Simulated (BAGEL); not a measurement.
**BH2Cl (SMILES BCl): HF/def2-TZVP (density fitting with qzvpp-jkfit)**

What is the electronic atomisation energy of BH2Cl at HF/def2-TZVP (density fitting with qzvpp-jkfit)? 

The calculation is run with BAGEL 1.2.2.

13 further runs of the same task are left out: 13 set aside as unsound or not needed.

## 1. The structure to begin with

BH2Cl: 4 atoms, total charge 0, spin state singlet. SMILES: `BCl`. Geometry: relaxed at PBE0-D4/def2-TZVP.

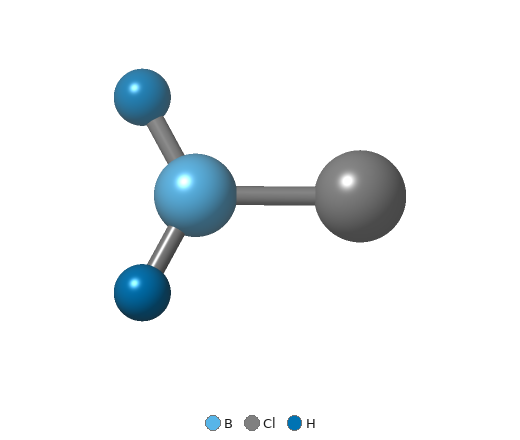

The structure, seen from a chosen angle (boron blue, chlorine grey, hydrogen blue).

## 2. The energy at HF/def2-TZVP (density fitting with qzvpp-jkfit)

File calc.json:

```json
{ "bagel": [

{
  "title": "molecule",
  "basis": "def2-tzvp.json",
  "df_basis": "qzvpp-jkfit",
  "angstrom": true,
  "geometry": [
    { "atom": "B", "xyz": [   -0.116700,    0.021700,   -0.075300 ] },
    { "atom": "Cl", "xyz": [    1.365000,   -0.395300,    0.721200 ] },
    { "atom": "H", "xyz": [   -1.106200,   -0.559500,    0.240400 ] },
    { "atom": "H", "xyz": [   -0.086600,    0.872800,   -0.906600 ] }
  ]
},
{
  "title": "hf"
},
{
  "title": "print",
  "file": "orbitals.molden",
  "orbitals": true
}

]}
```

The basis set def2-TZVP is read from a file made from the Basis Set Exchange's data (not shown).

Command:

```sh
$ BAGEL_NUM_THREADS=1 BAGEL calc.json > calc.out
```

The log of the run:

```text
* using 1 threads per process

  ===============================================================
  ===============================================================

  *** Geometry ***

  { "atom" : "B", "xyz" : [     -0.220531,      0.041007,     -0.142296 ] },
  { "atom" : "Cl", "xyz" : [      2.579476,     -0.747009,      1.362870 ] },
  { "atom" : "H", "xyz" : [     -2.090415,     -1.057302,      0.454290 ] },
  { "atom" : "H", "xyz" : [     -0.163650,      1.649353,     -1.713226 ] },

  Number of auxiliary basis functions:      239

  Since a DF basis is specified, we compute 2- and 3-index integrals:
    o Being stored without compression. Storage requirement is 0.012 GB

  Number of basis functions:       80
  Number of electrons      :       24

    * METHOD: MOLECULE                             0.10

  *** RHF ***

  === Nuclear Repulsion ===
    37.7830159821

      * DIIS with orbital gradients will be used.

  === RHF iteration (def2-tzvp.json) ===
      0       -485.34886054          0.01144102           0.02
      1       -485.38445570          0.00438628           0.02
      2       -485.38938857          0.00130079           0.03
      3       -485.38996729          0.00017451           0.03
      4       -485.38998203          0.00006890           0.02
      5       -485.38998502          0.00001639           0.03
      6       -485.38998520          0.00000449           0.03
      7       -485.38998521          0.00000106           0.03
      8       -485.38998521          0.00000030           0.03
      9       -485.38998521          0.00000006           0.02
     10       -485.38998521          0.00000002           0.03
     11       -485.38998521          0.00000001           0.03
    * SCF iteration converged.

    * Permanent dipole moment:
           (    0.296074,    -0.083368,     0.159206) a.u.

    * METHOD: HF                                   0.43

    * METHOD: PRINT                                0.02

  ===============================================================
```

Wall time 0.89 s (1 thread of Intel Xeon Platinum 8488C (Sapphire Rapids), shared host).

## 3. The B atom at the same level

File job.json:

```json
{ "bagel": [

{
  "title": "molecule",
  "basis": "def2-tzvp.json",
  "df_basis": "qzvpp-jkfit",
  "angstrom": true,
  "geometry": [
    { "atom": "B", "xyz": [    0.000000,    0.000000,    0.000000 ] }
  ]
},
{ "title": "uhf", "nopen": 1 },
{ "title": "print", "file": "orbitals.molden", "orbitals": true }

]}
```

The basis set def2-TZVP is read from a file made from the Basis Set Exchange's data (not shown).

Run the same way, it converges to -24.53233 Eh (log not shown).

## 4. The Cl atom, same level

File input.json:

```json
{ "bagel": [

{
  "title": "molecule",
  "basis": "def2-tzvp.json",
  "df_basis": "qzvpp-jkfit",
  "angstrom": true,
  "geometry": [
    { "atom": "Cl", "xyz": [       0.000000,       0.000000,       0.000000 ] }
  ]
},

{ "title": "uhf", "nopen": 1 },

{ "title": "print", "file": "orbitals.molden", "orbitals": true }

]}
```

The basis set def2-TZVP is read from a file made from the Basis Set Exchange's data (not shown).

Run the same way, it converges to -459.47681 Eh (log not shown).

## 5. The H atom

File input.json:

```json
{ "bagel" : [

{
  "title" : "molecule",
  "basis" : "def2-tzvp.json",
  "df_basis" : "qzvpp-jkfit",
  "angstrom" : true,
  "geometry" : [
    { "atom" : "H", "xyz" : [    0.000000,    0.000000,    0.000000 ] }
  ]
},
{ "title" : "uhf", "nopen" : 1 },
{ "title" : "print", "file" : "orbitals.molden", "orbitals" : true }

]}
```

The basis set def2-TZVP is read from a file made from the Basis Set Exchange's data (not shown).

Run the same way, it converges to -0.49981 Eh (log not shown).

## 6. Results

Level: HF/def2-TZVP (density fitting with qzvpp-jkfit).

```
                     quantity          value
       molecule: total energy  -485.38999 Eh
      molecule: dipole moment         0.88 D
        molecule: HOMO energy      -11.96 eV
        molecule: LUMO energy        1.71 eV
      molecule: HOMO–LUMO gap       13.67 eV
         B atom: total energy   -24.53233 Eh
        B atom: dipole moment         0.00 D
                 B atom: ⟨S²⟩          0.761
        Cl atom: total energy  -459.47681 Eh
       Cl atom: dipole moment         0.00 D
                Cl atom: ⟨S²⟩          0.760
         H atom: total energy    -0.49981 Eh
        H atom: dipole moment         0.00 D
                 H atom: ⟨S²⟩          0.750
electronic atomisation energy      10.374 eV
```

What this shows: Taking the molecule apart into free atoms costs 10.37 eV (1001 kJ/mol), before zero-point energy and without spin-orbit coupling. Hartree–Fock lacks the correlation of the bonding pairs, which as a rule makes this value much too low; in minimal bases other errors can mask that.
